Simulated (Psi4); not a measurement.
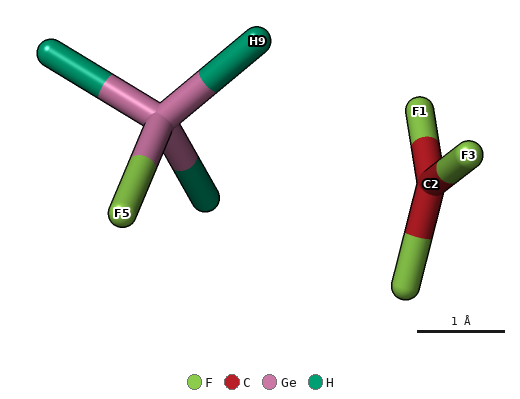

**Figure 1.** The structure (stick view, seen at a tilt; atoms are numbered from 1 in the order of the input). Sticks mark near contacts.

# Interaction calculation of CH$_{3}$F$_{4}$Ge (charge +1) (part 1 of 2)

CH$_{3}$F$_{4}$Ge, charge +1, SMILES F[C+](F)F.[F][GeH3], computed with HF/STO-3G, RHF (Psi4 1.11).

**The input (input.dat)**
```
memory 1.6 GB

molecule {
  1 1
  F      0.698580    -0.114600     1.005400
  C     -0.000020     0.000000     0.000000
  F     -0.609520    -0.973400    -0.439400
  F     -0.089020     1.088000    -0.566000
  --
  0 1
  F     -4.884300     0.583130     0.616430
  Ge    -3.495820     0.177610     1.586790
  H     -2.347310     1.058800     1.081510
  H     -3.880380     0.490540     3.037710
  H     -3.233760    -1.315690     1.358220
  symmetry c1
  no_reorient
  no_com
}

set globals {
  basis STO-3G
  reference rhf
  e_convergence 1e-10
  df_basis_scf def2-universal-jkfit
}

energy("hf", bsse_type='nocp')
print_variables()
```

Hardware: 1 thread of AMD EPYC (Zen 3), 24 GiB of memory available, shared host.

Command:
```bash
psi4 -n 1 input.dat output.dat
```

**What the program printed**
```
Psi4 1.11 release

  //>>>>>>>>>>>>>>>>>>>>>>>>>>>>>>>>>>>//
  //   ManyBody Setup: N-Body Levels 2 //
  //<<<<<<<<<<<<<<<<<<<<<<<<<<<<<<<<<<<//

    Model chemistry "(auto)" (§A):          3
        Number of 1-body computations:      2 (nocp: 2, cp: 0, vmfc_compute: 0)
        Number of 2-body computations:      1 (nocp: 1, cp: 0, vmfc_compute: 0)

    -----------------------------------------------------------------------
                               Psi4 1.11 release

    h
    h
    h

    -----------------------------------------------------------------------

    Memory:     1.5 GiB
    Threads:    1
                ecpint, einsums, f̶o̶r̶t̶e̶, gauxc, gcp, g̶d̶m̶a̶, geometric, g̶p̶u̶_̶d̶f̶c̶c̶,
                i̶n̶t̶e̶g̶r̶a̶t̶o̶r̶x̶x̶, i̶p̶i̶, libefp, m̶d̶i̶, m̶p̶2̶d̶, m̶r̶c̶c̶, ooo,
                o̶p̶e̶n̶f̶e̶r̶m̶i̶o̶n̶p̶s̶i̶4̶, pcmsolver, p̶s̶i̶4̶f̶o̶c̶k̶c̶i̶, p̶s̶i̶x̶a̶s̶,
                p̶y̶e̶i̶n̶s̶u̶m̶s̶, r̶e̶s̶p̶, s̶i̶m̶i̶n̶t̶, s̶n̶s̶m̶p̶2̶,
                v̶2̶r̶d̶m̶_̶c̶a̶s̶s̶c̶f̶

   => Loading Basis Set <=

    Name: STO-3G
    Role: ORBITAL
    Keyword: BASIS

         ---------------------------------------------------------
                                   SCF
                              RHF Reference
                        1 Threads,   1525 MiB Core
         ---------------------------------------------------------

  ==> Geometry <==

    Molecular point group: c1
    Full point group: C1

    Geometry (in Bohr), charge = 1, multiplicity = 1:

       Center              X                  Y                   Z               Mass
    ------------   -----------------  -----------------  -----------------  -----------------
         F            1.320124876722    -0.216562613978     1.899930646535    18.998403162730
         C           -0.000037794522     0.000000000000     0.000000000000    12.000000000000
         F           -1.151825867989    -1.839459410521    -0.830345659526    18.998403162730
         F           -0.168223419688     2.056022024498    -1.069584987009    18.998403162730

  Running in c1 symmetry.

  Rotational constants: A =      0.39125  B =      0.39120  C =      0.19561 [cm^-1]
  Rotational constants: A =  11729.33360  B =  11727.96025  C =   5864.32344 [MHz]
  Nuclear repulsion =  130.092792016671382

  Charge       = 1
  Multiplicity = 1
  Electrons    = 32
  Nalpha       = 16
  Nbeta        = 16

  ==> Algorithm <==

  SCF Algorithm Type is DF.
  DIIS enabled.
  MOM disabled.
  Fractional occupation disabled.
  Guess Type is SAD.
  Energy threshold   = 1.00e-10
  Density threshold  = 1.00e-06
  Integral threshold = 1.00e-12

  ==> Primary Basis <==

  Basis Set: STO-3G
    Blend: STO-3G
    Number of shells: 12
    Number of basis functions: 20
    Number of Cartesian functions: 20
    Spherical Harmonics?: true
    Max angular momentum: 1

   => Loading Basis Set <=

    Name: DEF2-UNIVERSAL-JKFIT
    Role: JKFIT
    Keyword: DF_BASIS_SCF

  ==> Integral Setup <==

  DFHelper Memory: AOs need 0.002 GiB; user supplied 1.118 GiB.
  SCF_SUBTYPE=INCORE selected. In-core MEM_DF algorithm will be used.
  Using in-core AOs.

  ==> MemDFJK: Density-Fitted J/K Matrices <==

    J tasked:                   Yes
    K tasked:                   Yes
    wK tasked:                   No
    Memory [MiB]:              1144
    Algorithm:                 Core
    Schwarz Cutoff:           1E-12
    Mask sparsity (%):       1.5000
    Fitting Condition:        1E-10

   => Auxiliary Basis Set <=

  Basis Set: DEF2-UNIVERSAL-JKFIT
    Blend: DEF2-UNIVERSAL-JKFIT
    Number of shells: 100
    Number of basis functions: 306
    Number of Cartesian functions: 368
    Spherical Harmonics?: true
    Max angular momentum: 4

  Minimum eigenvalue in the overlap matrix is 3.0073699100E-01.
  Reciprocal condition number of the overlap matrix is 1.6490250085E-01.
    Using symmetric orthogonalization.

  ==> Pre-Iterations <==

  SCF Guess: Superposition of Atomic Densities via on-the-fly atomic UHF (no occupation information).

   -------------------------
    Irrep   Nso     Nmo
   -------------------------
     A         20      20
   -------------------------
    Total      20      20
   -------------------------

  ==> Iterations <==

                           Total Energy        Delta E     RMS |[F,P]|

   @DF-RHF iter SAD:  -330.53705012168928   -3.30537e+02   0.00000e+00
   @DF-RHF iter   1:  -331.01467322288846   -4.77623e-01   2.71573e-02 ADIIS/DIIS
   @DF-RHF iter   2:  -331.19432133563362   -1.79648e-01   8.58013e-03 ADIIS/DIIS
   @DF-RHF iter   3:  -331.21054325100749   -1.62219e-02   1.29493e-03 ADIIS/DIIS
   @DF-RHF iter   4:  -331.21130568245547   -7.62431e-04   2.16081e-04 ADIIS/DIIS
   @DF-RHF iter   5:  -331.21133124175128   -2.55593e-05   4.88819e-05 DIIS
   @DF-RHF iter   6:  -331.21133217639806   -9.34647e-07   6.02109e-06 DIIS
   @DF-RHF iter   7:  -331.21133219611636   -1.97183e-08   3.99630e-07 DIIS
   @DF-RHF iter   8:  -331.21133219616803   -5.16707e-11   4.47999e-08 DIIS
  Energy and wave function converged.

  ==> Post-Iterations <==

    Orbital Energies [Eh]
    ---------------------

    Doubly Occupied:

       1A    -26.534992     2A    -26.534866     3A    -26.534862
       4A    -11.839294     5A     -2.122397     6A     -2.012451
       7A     -2.012447     8A     -1.232496     9A     -1.148275
      10A     -1.148269    11A     -1.128231    12A     -0.938449
      13A     -0.938445    14A     -0.936789    15A     -0.926064
      16A     -0.926062

    Virtual:

      17A     -0.164125    18A      0.165982    19A      0.365784
      20A      0.365823

    Final Occupation by Irrep:
              A
    DOCC [    16 ]
    NA   [    16 ]
    NB   [    16 ]

  @DF-RHF Final Energy:  -331.21133219616803

   => Energetics <=

    Nuclear Repulsion Energy =            130.0927920166713818
    One-Electron Energy =                -708.7794708508736221
    Two-Electron Energy =                 247.4753466380341820
    Total Energy =                       -331.2113321961680299

Computation Completed

Properties will be evaluated at   0.000000,   0.000000,   0.000000 [a0]

Properties computed using the SCF density matrix

 Multipole Moments:

 ------------------------------------------------------------------------------------
     Multipole            Electronic (a.u.)      Nuclear  (a.u.)        Total (a.u.)
 ------------------------------------------------------------------------------------

 L = 1.  Multiply by 2.5417464519 to convert [e a0] to [Debye]
 Dipole X            :         -0.0004965            0.0004535           -0.0000430
 Dipole Y            :          0.0000021            0.0000000            0.0000021
 Dipole Z            :         -0.0000055            0.0000000           -0.0000055
 Magnitude           :                                                    0.0000434

 ------------------------------------------------------------------------------------

	total time  =          1 seconds =       0.02 minutes

    Psi4 run time: 0:00:00.67

    -----------------------------------------------------------------------
                               Psi4 1.11 release

    h
    h
    h

    -----------------------------------------------------------------------

    Memory:     1.5 GiB
    Threads:    1
                ecpint, einsums, f̶o̶r̶t̶e̶, gauxc, gcp, g̶d̶m̶a̶, geometric, g̶p̶u̶_̶d̶f̶c̶c̶,
                i̶n̶t̶e̶g̶r̶a̶t̶o̶r̶x̶x̶, i̶p̶i̶, libefp, m̶d̶i̶, m̶p̶2̶d̶, m̶r̶c̶c̶, ooo,
                o̶p̶e̶n̶f̶e̶r̶m̶i̶o̶n̶p̶s̶i̶4̶, pcmsolver, p̶s̶i̶4̶f̶o̶c̶k̶c̶i̶, p̶s̶i̶x̶a̶s̶,
                p̶y̶e̶i̶n̶s̶u̶m̶s̶, r̶e̶s̶p̶, s̶i̶m̶i̶n̶t̶, s̶n̶s̶m̶p̶2̶,
                v̶2̶r̶d̶m̶_̶c̶a̶s̶s̶c̶f̶

  ==> Geometry <==

    Molecular point group: c1
    Full point group: C1

    Geometry (in Bohr), charge = 0, multiplicity = 1:

       Center              X                  Y                   Z               Mass
    ------------   -----------------  -----------------  -----------------  -----------------
         F           -9.229989314574     1.101955995538     1.164883875516    18.998403162730
         GE          -6.606142383898     0.335634257143     2.998598518615    73.921177761000
         H           -4.435773031548     2.000842021635     2.043757701944     1.007825032230
         H           -7.332855462704     0.926986253582     5.740439948565     1.007825032230
         H           -6.110920755460    -2.486293766004     2.566663818119     1.007825032230

  Running in c1 symmetry.

  Rotational constants: A =      0.46257  B =      0.01072  C =      0.01052 [cm^-1]
  Rotational constants: A =  13867.48900  B =    321.42696  C =    315.43021 [MHz]
  Nuclear repulsion =  126.699267623226206

  Charge       = 0
  Multiplicity = 1
  Electrons    = 44
  Nalpha       = 22
  Nbeta        = 22

  ==> Primary Basis <==

  Basis Set: STO-3G
    Blend: STO-3G
    Number of shells: 14
    Number of basis functions: 26
    Number of Cartesian functions: 27
    Spherical Harmonics?: true
    Max angular momentum: 2

  ==> Integral Setup <==

  DFHelper Memory: AOs need 0.003 GiB; user supplied 1.118 GiB.
  SCF_SUBTYPE=INCORE selected. In-core MEM_DF algorithm will be used.
  Using in-core AOs.

  ==> MemDFJK: Density-Fitted J/K Matrices <==

    J tasked:                   Yes
    K tasked:                   Yes
    wK tasked:                   No
    Memory [MiB]:              1144
    Algorithm:                 Core
    Schwarz Cutoff:           1E-12
    Mask sparsity (%):       1.4793
    Fitting Condition:        1E-10

   => Auxiliary Basis Set <=

  Basis Set: DEF2-UNIVERSAL-JKFIT
    Blend: DEF2-UNIVERSAL-JKFIT
    Number of shells: 103
    Number of basis functions: 397
    Number of Cartesian functions: 524
    Spherical Harmonics?: true
    Max angular momentum: 5

  Minimum eigenvalue in the overlap matrix is 3.0880494371E-01.
  Reciprocal condition number of the overlap matrix is 1.6651397188E-01.
    Using symmetric orthogonalization.

  ==> Pre-Iterations <==
```

Run time: the Psi4 run behind this (9 atoms in its input) took 5.4 s of wall time on one thread of AMD EPYC 7B13 (Zen 3). The machine was shared, so the time is rough.
